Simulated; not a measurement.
# Li2Hg: one candidate structure

Aim: relax Li2Hg from this start, Cr2B type (I4/mcm, No. 140), and see where it ends.

Computed with an electronic-structure code (DFT PBE, scalar-relativistic, plane waves, PAW, unless a step's input says otherwise).

**1. The structure to begin with**

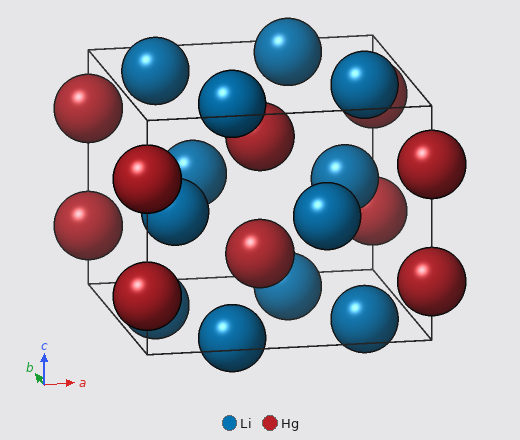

The starting structure, seen slightly off an axis (lithium blue, mercury red). Atoms on the faces are drawn again on the opposite ones. The cell drawn here is the conventional one.

Coordinates:

```cif
data_structure
_symmetry_space_group_name_H-M 'P 1'
_symmetry_Int_Tables_number 1
_cell_length_a 5.1005
_cell_length_b 5.1005
_cell_length_c 5.1005
_cell_angle_alpha 104.910
_cell_angle_beta 104.910
_cell_angle_gamma 119.038
_cell_volume 99.98
loop_
_atom_site_label
_atom_site_type_symbol
_atom_site_fract_x
_atom_site_fract_y
_atom_site_fract_z
_atom_site_occupancy
Li1 Li 0.66700 0.16700 0.83400 1
Li2 Li 0.16700 0.33300 0.50000 1
Li3 Li 0.33300 0.83300 0.16600 1
Li4 Li 0.83300 0.66700 0.50000 1
Hg1 Hg 0.25000 0.25000 0.00000 1
Hg2 Hg 0.75000 0.75000 0.00000 1
```

**2. A first look at the start**

Input file input.yaml:

```yaml
crystal:
  lattice:
    - [-3.108134893, 3.108134893, 2.5872150816]
    - [3.108134893, -3.108134893, 2.5872150816]
    - [3.108134893, 3.108134893, -2.5872150816]
  atoms:
    - { symbol: Li, position: [0.667, 0.167, 0.834] }
    - { symbol: Li, position: [0.167, 0.333, 0.5] }
    - { symbol: Li, position: [0.333, 0.833, 0.166] }
    - { symbol: Li, position: [0.833, 0.667, 0.5] }
    - { symbol: Hg, position: [0.25, 0.25, 0.0] }
    - { symbol: Hg, position: [0.75, 0.75, 0.0] }
basis:
  ecutwfc: 420
kpoints:
  mp_grid: { grid: [4, 4, 4] }
hamiltonian:
  xc: pbe
scf:
  occupations: { method: gaussian, width: 0.1 }
  lower_state_search: "off"
output:
  forces: true
  stress: true
  eigenvalues: true
```

Launch:

```console
> dft run input.yaml --threads 1 --pin off --max-ram 2560MiB --backend cpu --events-out ev --progress --plain --runs-dir out
```

The log of the run, cut to the lines that bear on the results:

```text
Warning: RAYON_NUM_THREADS=1 ignored (pool sized by the plan → 1); use --threads N
[...]
Pseudopotentials: kind: paw
Pseudopotential: Li, paw, valence charge 3, recommended cutoff 420 eV (normal), Li.paw
Pseudopotential: Hg, paw, valence charge 20, recommended cutoff 420 eV (normal), Hg.paw
Functional definition: PBE
[...]
Crystal: 6 atoms, lattice volume = 99.975 Å³
Basis set: ecut = 420 eV, 1961 PW (Γ), exchange–correlation on 72×72×72 points (8 copies of the dense FFT grid, shifted against one another)
Bands: 32, of which v1, the nominal top of the filled ones, is band 26 counted from 1 (25 counted from 0)
Symmetry: 16 space group operations
Space group: I4/mcm (ITA 140), of the structure as read, at distance tolerance 4.6e-5 Å
k-points: 13 of 64
[...]
SCF iter   1: F=—  HF=-28446.134240 eV  |F-HF|=—  |Δ(HF+E_count)|=         —  Δρ=2.55e-3  dr2=1.17e-2  ethr=1.77e-3  ⟨swp⟩=7.0  Hψ=1673  notcnv=0
[...]
SCF iter   7: F=-28446.133291 eV  HF=-28446.133291 eV  |F-HF|=9.13e-9  |Δ(HF+E_count)|=   8.94e-8  Δρ=4.75e-6  dr2=3.08e-8  ethr=1.92e-10  ⟨swp⟩=8.5  Hψ=1790  notcnv=0
[...]
SCF converged after 7 iterations
Free energy (F): -28446.133291 eV
[...]
E sigma→0 (E₀):  -28446.126546 eV
Entropy (-TS):   -0.013491 eV (-2.248 meV/atom)
Fermi energy:    8.695034 eV
[...]
--- Forces (eV/Å), atoms counted from 1 ---
  atom   1  Li    -0.23070228    -0.23070228     0.00000000
  atom   2  Li     0.23070228    -0.23070228     0.00000000
  atom   3  Li     0.23070228     0.23070228    -0.00000000
  atom   4  Li    -0.23070228     0.23070228    -0.00000000
  atom   5  Hg     0.00000000     0.00000000     0.00000000
  atom   6  Hg    -0.00000000     0.00000000     0.00000000
[...]
--- Stress (GPa, compression-positive) ---
        6.248928       0.000000       0.000000
        0.000000       6.248928      -0.000000
        0.000000      -0.000000      22.061252
  P = ⅓ Tr σ = 11.5197 GPa (115.197 kbar)
--- Band table (eV; the first three rows and the last of 13) ---
[...]
```

Wall time 2.1 s (1 thread of Arm Neoverse V2, shared host); peak memory 0.35 GiB.

The probe gives pressure 11.5 GPa, largest force 0.33 eV/Å, gap on this mesh none (metal). Stress or forces are large, so a loose relaxation on a coarse mesh comes first.

**3. Rough relaxation on the coarse mesh**

input.yaml: that of step 2 with these lines changed.

```diff
@@ -25 +25,6 @@
   eigenvalues: true
+relax:
+  adjacent_minimum: "off"
+  f_tol: 0.04
+  max_steps: 70
+  cell: { stress_tol: 0.4 }
```

Launch:

```console
> dft run input.yaml --threads 1 --pin off --max-ram 2560MiB --backend cpu --events-out ev --progress --plain --runs-dir out
```

The log of the run:

```text
Warning: RAYON_NUM_THREADS=1 ignored (pool sized by the plan → 1); use --threads N
Engine: dft, aarch64-unknown-linux-gnu
[... 4 set-up lines as earlier in the session ...]
  parameter kappa = 0.804
  parameter beta = 0.06672455060314922
  exchange = pbe_x(kappa = kappa, mu = beta*pi^2/3)
  correlation = pbe_c(beta = beta)
Crystal: 6 atoms, lattice volume = 99.975 Å³
Basis set: ecut = 420 eV, 1961 PW (Γ), exchange–correlation on 72×72×72 points (8 copies of the dense FFT grid, shifted against one another)
Bands: 32, of which v1, the nominal top of the filled ones, is band 26 counted from 1 (25 counted from 0)
[... 2 set-up lines as earlier in the session ...]
k-points: 13 of 64
Non-local potential: Li, projectors of the file, l = 0: 3, l = 1: 2, l = 2: 1
Non-local potential: Hg, projectors of the file, l = 0: 3, l = 1: 2, l = 2: 2, l = 3: 1
PAW form: soft (Blöchl's): semilocal exchange-correlation on the pseudo side does not see the compensation charge
PAW one-centre angular grid: Li, 110 points (default); XC on 64 Gauss nodes
PAW one-centre angular grid: Hg, 590 points (default); XC on 64 Gauss nodes
Initial density: superposition of atomic densities (neutral atoms: chi_scale 0, normalization atom), corrected by the library's trained network
Initial wavefunctions: pseudopotential atomic-orbital guess
Functional: x = pbe(κ = 0.804, μ = 0.2195149727645171), c = pbe(β = 0.06672455060314922)
SCF iter   1: F=—  HF=-28446.134240 eV  |F-HF|=—  |Δ(HF+E_count)|=         —  Δρ=2.55e-3  dr2=1.17e-2  ethr=1.77e-3  ⟨swp⟩=7.0  Hψ=1673  notcnv=0
preconditioner: auto → Kerker (q_TF=auto, 2.447 Å⁻¹)  [metal: Δε(μ)=0.056 eV  Ē_g=10.078 eV  σ=0.100 eV  W_gap=0.30  n_scr=18 (ndim 8)  ℏωp=19.7 eV  f_vac=0.000  D(μ)=2.46/eV (n_scr^D=16)]
SCF iter   2: F=—  HF=-28446.134625 eV  |F-HF|=—  |Δ(HF+E_count)|=   3.85e-4  Δρ=1.71e-3  dr2=6.27e-3  ethr=2.24e-5  ⟨swp⟩=1.4  Hψ=553  notcnv=0
SCF iter   3: F=—  HF=-28446.133319 eV  |F-HF|=—  |Δ(HF+E_count)|=   1.31e-3  Δρ=5.79e-4  dr2=3.98e-4  ethr=1.20e-5  ⟨swp⟩=2.0  Hψ=501  notcnv=0
SCF iter   4: F=—  HF=-28446.133278 eV  |F-HF|=—  |Δ(HF+E_count)|=   4.13e-5  Δρ=2.19e-4  dr2=1.01e-4  ethr=7.66e-7  ⟨swp⟩=2.1  Hψ=697  notcnv=0
SCF iter   5: F=—  HF=-28446.133249 eV  |F-HF|=—  |Δ(HF+E_count)|=   2.93e-5  Δρ=5.82e-5  dr2=4.99e-6  ethr=1.95e-7  ⟨swp⟩=2.0  Hψ=441  notcnv=0
SCF iter   6: F=—  HF=-28446.133291 eV  |F-HF|=—  |Δ(HF+E_count)|=   4.21e-5  Δρ=1.82e-5  dr2=5.27e-7  ethr=9.59e-9  ⟨swp⟩=2.3  Hψ=493  notcnv=0
SCF iter   7: F=-28446.133291 eV  HF=-28446.133291 eV  |F-HF|=9.11e-9  |Δ(HF+E_count)|=   8.95e-8  Δρ=4.75e-6  dr2=3.08e-8  ethr=1.92e-10  ⟨swp⟩=8.5  Hψ=1790  notcnv=0
SCF 1 converged in 7 iterations: F = -28446.133291 eV  dr2 = 3.08e-8
relax step   1: F+E_penalty+E_count = -28446.13329107 eV  Δ(F+E_penalty+E_count) = +0.000e0 eV  max|allowed force component| = 2.307e-1 eV/Å  Δτ_max = 0.0000 Å  P = +11.520 GPa  Ω = 99.975 Å³  (7 SCF iters, dr2 threshold 1.00e-7 eV, accepted)
Crystal: 6 atoms, lattice volume = 107.697 Å³
Basis set: ecut = 420 eV, 2097 PW (Γ), exchange–correlation on 72×72×72 points (8 copies of the dense FFT grid, shifted against one another)
Initial density: handed on by an earlier stage of this run
Initial wavefunctions: those handed on with the density
iter 1 solved again at ethr=2.15e-4 eV; its pass at ethr=3.10e-3 eV (dr2=1.12e-1 eV) is discarded
SCF iter   1: F=—  HF=-28446.828399 eV  |F-HF|=—  |Δ(HF+E_count)|=         —  Δρ=7.56e-3  dr2=1.14e-1  ethr=2.15e-4  ⟨swp⟩=1.0  Hψ=2018  notcnv=0
preconditioner: auto → Resta (q_TF=auto, 2.417 Å⁻¹)  ε∞=4.7  [insulator: Δε(μ)=0.224 eV  Ē_g=9.845 eV  σ=0.100 eV  W_gap=0.88  n_scr=18 (ndim 8)  ℏωp=18.9 eV  f_vac=0.000  D(μ)=1.20/eV (n_scr^D=4)  ε∞_Penn≈4.7]
SCF iter   2: F=—  HF=-28446.797081 eV  |F-HF|=—  |Δ(HF+E_count)|=   3.13e-2  Δρ=3.28e-3  dr2=1.80e-2  ethr=2.15e-4  ⟨swp⟩=2.0  Hψ=561  notcnv=0
SCF iter   3: F=—  HF=-28446.791207 eV  |F-HF|=—  |Δ(HF+E_count)|=   5.87e-3  Δρ=9.83e-4  dr2=1.17e-3  ethr=3.47e-5  ⟨swp⟩=2.1  Hψ=594  notcnv=0
SCF iter   4: F=—  HF=-28446.790981 eV  |F-HF|=—  |Δ(HF+E_count)|=   2.26e-4  Δρ=1.93e-4  dr2=5.23e-5  ethr=2.25e-6  ⟨swp⟩=2.1  Hψ=596  notcnv=0
SCF iter   5: F=—  HF=-28446.790987 eV  |F-HF|=—  |Δ(HF+E_count)|=   6.16e-6  Δρ=4.72e-5  dr2=2.96e-6  ethr=1.01e-7  ⟨swp⟩=2.8  Hψ=617  notcnv=0
SCF iter   6: F=-28446.790987 eV  HF=-28446.790987 eV  |F-HF|=2.98e-8  |Δ(HF+E_count)|=   2.41e-7  Δρ=5.53e-6  dr2=6.84e-8  ethr=1.15e-9  ⟨swp⟩=7.9  Hψ=1820  notcnv=0
SCF 2 converged in 6 iterations: F = -28446.790987 eV  dr2 = 6.84e-8
relax step   2: F+E_penalty+E_count = -28446.79098678 eV  Δ(F+E_penalty+E_count) = -6.577e-1 eV  max|allowed force component| = 1.066e-1 eV/Å  Δτ_max = 0.0266 Å  P = +6.380 GPa  Ω = 107.697 Å³  energy of the carried Pulay correction = -1.375e-3 eV  (6 SCF iters, dr2 threshold 6.00e-7 eV, accepted)
Crystal: 6 atoms, lattice volume = 113.690 Å³
Basis set: ecut = 420 eV, 2209 PW (Γ), exchange–correlation on 72×72×72 points (8 copies of the dense FFT grid, shifted against one another)
iter 1 solved again at ethr=7.48e-5 eV; its pass at ethr=3.10e-3 eV (dr2=3.89e-2 eV) is discarded
SCF iter   1: F=—  HF=-28447.126213 eV  |F-HF|=—  |Δ(HF+E_count)|=         —  Δρ=4.08e-3  dr2=3.88e-2  ethr=7.48e-5  ⟨swp⟩=1.0  Hψ=1994  notcnv=0
preconditioner: auto → Resta (q_TF=auto, 2.395 Å⁻¹)  ε∞=4.8  [insulator: Δε(μ)=0.225 eV  Ē_g=9.448 eV  σ=0.100 eV  W_gap=0.84  n_scr=18 (ndim 8)  ℏωp=18.4 eV  f_vac=0.000  D(μ)=0.93/eV (n_scr^D=0)  ε∞_Penn≈4.8]
SCF iter   2: F=—  HF=-28447.115424 eV  |F-HF|=—  |Δ(HF+E_count)|=   1.08e-2  Δρ=1.81e-3  dr2=6.48e-3  ethr=7.47e-5  ⟨swp⟩=2.1  Hψ=568  notcnv=0
SCF iter   3: F=—  HF=-28447.113165 eV  |F-HF|=—  |Δ(HF+E_count)|=   2.26e-3  Δρ=5.32e-4  dr2=4.28e-4  ethr=1.25e-5  ⟨swp⟩=2.2  Hψ=557  notcnv=0
SCF iter   4: F=—  HF=-28447.113055 eV  |F-HF|=—  |Δ(HF+E_count)|=   1.10e-4  Δρ=1.12e-4  dr2=1.56e-5  ethr=8.24e-7  ⟨swp⟩=2.1  Hψ=601  notcnv=0
SCF iter   5: F=—  HF=-28447.113054 eV  |F-HF|=—  |Δ(HF+E_count)|=   6.50e-7  Δρ=2.67e-5  dr2=1.18e-6  ethr=3.00e-8  ⟨swp⟩=2.4  Hψ=664  notcnv=0
SCF iter   6: F=-28447.113054 eV  HF=-28447.113054 eV  |F-HF|=3.08e-8  |Δ(HF+E_count)|=   5.62e-8  Δρ=7.52e-6  dr2=8.83e-8  ethr=1.15e-9  ⟨swp⟩=5.9  Hψ=1575  notcnv=0
SCF 3 converged in 6 iterations: F = -28447.113054 eV  dr2 = 8.83e-8
relax step   3: F+E_penalty+E_count = -28447.11305387 eV  Δ(F+E_penalty+E_count) = -3.221e-1 eV  max|allowed force component| = 4.146e-2 eV/Å  Δτ_max = 0.0093 Å  P = +3.077 GPa  Ω = 113.690 Å³  energy of the carried Pulay correction = -2.374e-3 eV  (6 SCF iters, dr2 threshold 6.00e-7 eV, accepted)
[... 12 lines left out ...]
relax step   4: F+E_penalty+E_count = -28447.22284205 eV  Δ(F+E_penalty+E_count) = -1.098e-1 eV  max|allowed force component| = 3.099e-2 eV/Å  Δτ_max = 0.0248 Å  P = +0.597 GPa  Ω = 120.818 Å³  energy of the carried Pulay correction = -3.492e-3 eV  (6 SCF iters, dr2 threshold 6.00e-7 eV, accepted)
[... 10 lines left out ...]
relax step   5: F+E_penalty+E_count = -28447.22939635 eV  Δ(F+E_penalty+E_count) = -6.554e-3 eV  max|allowed force component| = 1.470e-4 eV/Å  Δτ_max = 0.0194 Å  P = +0.064 GPa  Ω = 122.129 Å³  energy of the carried Pulay correction = -3.690e-3 eV  (5 SCF iters, dr2 threshold 6.00e-7 eV, accepted)
[... 11 lines left out ...]
relax step   6: F+E_penalty+E_count = -28447.24255823 eV  Δ(F+E_penalty+E_count) = -1.316e-2 eV  max|allowed force component| = 2.875e-4 eV/Å  Δτ_max = 0.0000 Å  P = +0.278 GPa  Ω = 122.129 Å³  stress off target by 7.18e-1 GPa  SCF on the basis re-selected at this cell (its energy is not comparable with the rows above)  (6 SCF iters)
[... 11 lines left out ...]
relax step   7: F+E_penalty+E_count = -28447.24466248 eV  Δ(F+E_penalty+E_count) = -2.104e-3 eV  max|allowed force component| = 2.304e-4 eV/Å  Δτ_max = 0.0041 Å  P = +0.010 GPa  Ω = 123.140 Å³  energy of the carried Pulay correction = -1.369e-4 eV  (5 SCF iters, dr2 threshold 6.00e-7 eV, accepted)
iter 1 solved again at ethr=3.90e-8 eV; its pass at ethr=3.10e-3 eV (dr2=2.03e-5 eV) is discarded
SCF iter   1: F=—  HF=-28447.244573 eV  |F-HF|=—  |Δ(HF+E_count)|=         —  Δρ=1.31e-4  dr2=5.66e-7  ethr=3.90e-8  ⟨swp⟩=3.2  Hψ=2677  notcnv=0
preconditioner: auto → Kerker (q_TF=auto, 2.363 Å⁻¹)  [metal: Δε(μ)=0.098 eV  Ē_g=8.958 eV  σ=0.100 eV  W_gap=0.48  n_scr=18 (ndim 8)  ℏωp=17.7 eV  f_vac=0.000  D(μ)=1.22/eV (n_scr^D=0)]
SCF iter   2: F=—  HF=-28447.244747 eV  |F-HF|=—  |Δ(HF+E_count)|=   1.75e-4  Δρ=6.64e-5  dr2=1.68e-7  ethr=1.09e-9  ⟨swp⟩=1.9  Hψ=451  notcnv=0
SCF iter   3: F=—  HF=-28447.244802 eV  |F-HF|=—  |Δ(HF+E_count)|=   5.50e-5  Δρ=1.99e-6  dr2=9.96e-9  ethr=3.22e-10  ⟨swp⟩=2.0  Hψ=471  notcnv=0
SCF iter   4: F=-28447.244802 eV  HF=-28447.244802 eV  |F-HF|=4.37e-10  |Δ(HF+E_count)|=   1.27e-8  Δρ=7.16e-7  dr2=6.46e-10  ethr=7.38e-12  ⟨swp⟩=5.6  Hψ=1560  notcnv=0
SCF 8 converged in 4 iterations: F = -28447.244802 eV  dr2 = 6.46e-10
relax step   8: F+E_penalty+E_count = -28447.24480211 eV  Δ(F+E_penalty+E_count) = -1.396e-4 eV  max|allowed force component| = 2.128e-4 eV/Å  Δτ_max = 0.0000 Å  P = +0.008 GPa  Ω = 123.140 Å³  stress off target by 1.00e-1 GPa  SCF on the basis re-selected at this cell (its energy is not comparable with the rows above)  (4 SCF iters)
basis re-selected at this cell: Δ(F+E_penalty+E_count) = -1.396e-4 eV, ΔP = -0.001 GPa vs the last step (what re-selecting the basis moved, of the pressure what is left beyond the Pulay correction that the steps carried, after the strain that the cell walked since its last selection, with what the two solves' SCF thresholds leave and, on support functions, any second-order correction that the steps lacked; it is no measure of the basis error at this ecutwfc). This SCF's stress stands 1.00e-1 GPa from its target on what of the cell is left free (relax.cell.stress_tol is 4.00e-1 GPa) and its largest allowed force component is 2.13e-4 eV/Å (relax.f_tol is 4.00e-2 eV/Å): within both
SCF converged after 4 iterations
Free energy (F): -28447.244802 eV
Harris-Foulkes:  -28447.244802 eV  (|F-HF|=4.37e-10)
Internal energy: -28447.238691 eV  (E = F + TS)
E sigma→0 (E₀):  -28447.241746 eV
Entropy (-TS):   -0.006111 eV (-1.019 meV/atom)
Fermi energy:    6.440172 eV
--- Per-component energies (eV) ---
  E_band       = -1428.590103
  E_kinetic    = 1294.622025
  E_local      = -8026.131872  (includes V_loc(G=0)·N_el)
  E_nonlocal   = 7.607981
  E_hartree    = 3404.081159
  E_xc         = -484.342006
  E_vxc        = -580.699076  (∫ρ·V_xc dr)
  E_paw        = -19971.280536  (= ΣΔE_a)
  E_vpaw       = -932.150840  (= ΣTr[D̂ρ^β])
  E_aug_tail   = 0.001805  (compensation charges beyond the density's cutoff)
  E_ewald      = -4671.797247
  E_smearing   = -0.006111  (= −TS)
  E_closure    = -0.000000  (closes the sum)
  Σ components = -28447.244802   (vs F -28447.244802, Δ=0.00e0)
--- Forces (eV/Å), atoms counted from 1 ---
  atom   1  Li     0.00021281     0.00021281    -0.00000000
  atom   2  Li    -0.00021281     0.00021281    -0.00000000
  atom   3  Li    -0.00021281    -0.00021281    -0.00000000
  atom   4  Li     0.00021281    -0.00021281    -0.00000000
  atom   5  Hg    -0.00000000     0.00000000     0.00000000
  atom   6  Hg     0.00000000     0.00000000     0.00000000
  max |Σ_I F_I| component: 1.04e-17 eV/Å
--- Stress (GPa, compression-positive) ---
       -0.037897       0.000000       0.000000
        0.000000      -0.037897       0.000000
        0.000000      -0.000000       0.100140
  P = ⅓ Tr σ = 0.0081 GPa (0.081 kbar)
--- Band table (eV; the first three rows and the last of 13) ---
  k-point 0: bands = ["-108.8399", "-108.8386", "-57.2754", "-57.2649", "-57.2649", "-57.2611", "-57.2611", "-57.2269", "-40.0414", "-40.0363", "-40.0329", "-40.0329", "-1.8300", "-1.2197", "-1.2197", "-0.8948", "-0.7081", "-0.6409", "-0.5166", "-0.2020", "-0.2006", "-0.2006", "0.0773", "5.5740", "6.0153", "7.0796", "7.0796", "7.6479", "7.6479", "8.1510", "8.8363", "10.0071"]
  k-point 1: bands = ["-108.8399", "-108.8386", "-57.2754", "-57.2649", "-57.2649", "-57.2611", "-57.2611", "-57.2269", "-40.0402", "-40.0367", "-40.0336", "-40.0329", "-1.8279", "-1.2212", "-1.2040", "-0.8499", "-0.7291", "-0.6116", "-0.5760", "-0.2122", "-0.1996", "0.0157", "0.0748", "4.9900", "5.0776", "5.7966", "6.9548", "7.4800", "8.7176", "9.4388", "10.1273", "11.5125"]
  k-point 2: bands = ["-108.8399", "-108.8386", "-57.2754", "-57.2649", "-57.2648", "-57.2611", "-57.2611", "-57.2269", "-40.0389", "-40.0367", "-40.0348", "-40.0328", "-1.8262", "-1.2224", "-1.1867", "-0.8152", "-0.7518", "-0.6442", "-0.5816", "-0.2237", "-0.1987", "-0.0328", "0.4700", "3.8900", "4.6858", "5.6542", "6.5170", "7.8226", "8.8046", "10.7962", "11.3284", "11.7600"]
  k-point 12: bands = ["-108.8399", "-108.8386", "-57.2754", "-57.2649", "-57.2649", "-57.2611", "-57.2611", "-57.2269", "-40.0380", "-40.0357", "-40.0347", "-40.0347", "-1.8236", "-1.1887", "-1.1887", "-0.8324", "-0.7135", "-0.6655", "-0.5405", "-0.2423", "-0.2212", "-0.2212", "0.9929", "3.7921", "5.0024", "5.0024", "5.3194", "6.4192", "11.1974", "11.1974", "11.7322", "11.9464"]
--- Relaxed structure (6 steps of the walk, 6 accepted, 2 SCFs on fresh bases) ---
  F+E_penalty+E_count = -28447.24480211 eV   max|allowed force component| = 2.128e-4 eV/Å   (the final SCF, on the basis selected at the relaxed cell)
  cell:  # Å, volume = 123.1404 Å³
    - [-3.205398842248183, 3.205398842248183, 2.99623862705947]
    - [3.205398842248183, -3.205398842248183, 2.99623862705947]
    - [3.205398842248183, 3.205398842248183, -2.99623862705947]
  atoms:
    - { symbol: Li, position: [0.6640098914726462, 0.16400989147264627, 0.8280197829452923] }
    - { symbol: Li, position: [0.1640098914726462, 0.33599010852735384, 0.5] }
    - { symbol: Li, position: [0.3359901085273538, 0.8359901085273538, 0.17198021705470765] }
    - { symbol: Li, position: [0.8359901085273538, 0.6640098914726462, 0.5] }
    - { symbol: Hg, position: [0.25, 0.25, 5.348684623979865e-19] }
    - { symbol: Hg, position: [0.7500000000000001, 0.7500000000000001, 5.348684623979865e-19] }
```

Wall time 19 s (1 thread of Arm Neoverse V2, shared host); peak memory 0.38 GiB.

The steps of the relaxation:

| step | E - E(step 1) (eV/cell) | largest force component (eV/Å) | pressure (GPa) | volume (Å³) |
| --- | --- | --- | --- | --- |
| 1 | 0.0000 | 0.2307 | 11.52 | 99.98 |
| 2 | -0.6577 | 0.1066 | 6.38 | 107.70 |
| 3 | -0.9798 | 0.0415 | 3.08 | 113.69 |
| 4 | -1.0896 | 0.0310 | 0.60 | 120.82 |
| 5 | -1.0961 | 0.0001 | 0.06 | 122.13 |
| 6 | -1.1093 | 0.0003 | 0.28 | 122.13 |
| 7 | -1.1114 | 0.0002 | 0.01 | 123.14 |
| 8 | -1.1115 | 0.0002 | 0.01 | 123.14 |

Step 1 is the start. Steps 6, 8 each repeat the geometry before them on a plane-wave basis chosen anew, so the energy can jump there without any move.

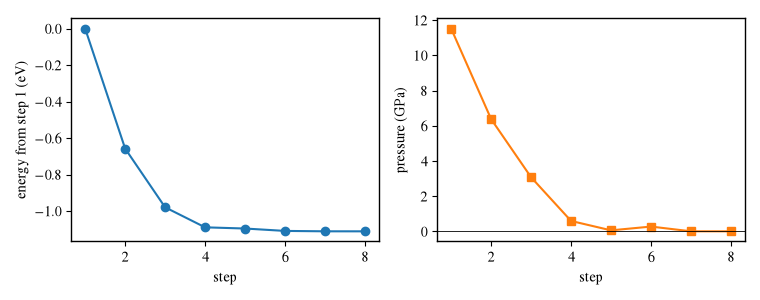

Energy and pressure along the relaxation.

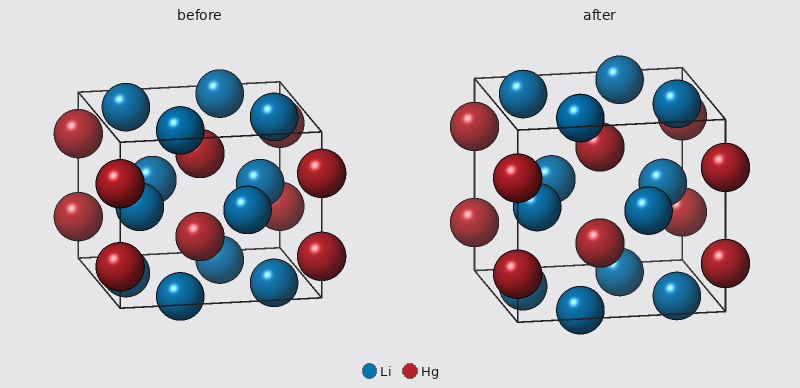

The structure before (left) and after (right) the relaxation, drawn at the same scale.

Lengths and angles in the start's conventional setting:

|  | before | after | change |
| --- | --- | --- | --- |
| a (Å) | 6.216 | 6.411 | +3.1 % |
| b (Å) | 6.216 | 6.411 | +3.1 % |
| c (Å) | 5.174 | 5.992 | +15.8 % |
| volume (Å³/atom) | 16.66 | 20.52 | +23.2 % |
| shortest distance (Å) | 2.587 | 2.827 | +9.3 % |
| space group (0.01 Å) | I4/mcm | I4/mcm | same |

Forces and stress were held to the start's 16 operations: a distortion of lower symmetry was not tested.

(Continued in part 2 of 2.)
